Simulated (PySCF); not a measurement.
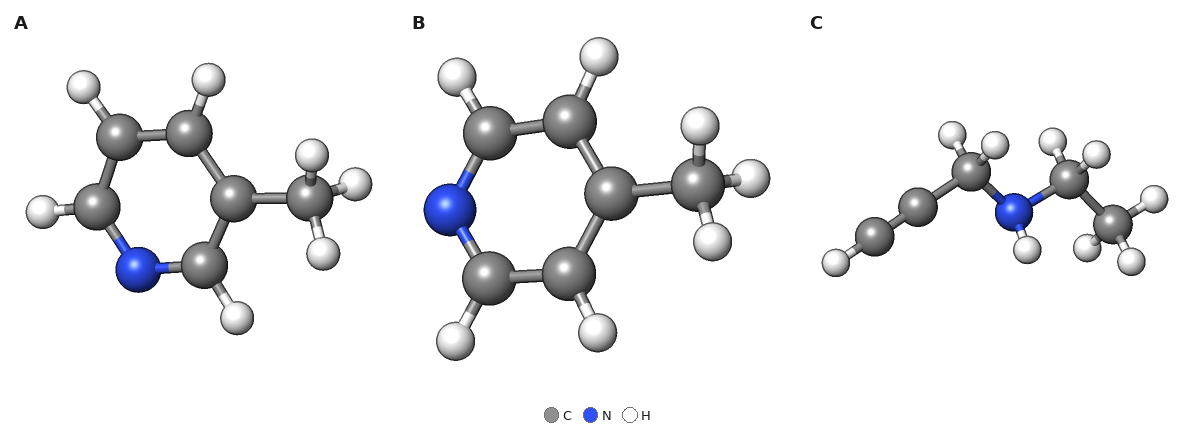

Source: calculation with PySCF.

```xyz
14
charge 0, multiplicity 1
C    -2.0475    0.1548    0.0777
C    -0.5597   -0.0197    0.0216
C     0.3249    1.0308    0.2803
C     1.6969    0.8004    0.2412
C     2.1450   -0.4849   -0.0596
N     1.3220   -1.4979   -0.3153
C     0.0152   -1.2632   -0.2750
H    -2.5600   -0.5476   -0.5955
H    -2.3444    1.1761   -0.2013
H    -2.4285   -0.0310    1.0958
H    -0.0624    2.0279    0.5094
H     2.4099    1.6041    0.4374
H     3.2186   -0.7028   -0.0987
H    -0.6384   -2.1169   -0.4967
```

**Which panel shows the molecule in this file?**

A. The file holds C6H7N, `Cc1cccnc1`.

Time and hardware: 3 timed runs behind this (inputs of 14 to 15 atoms) needed 23 s to 3.6 min of wall time each, on one thread (processor not recorded).
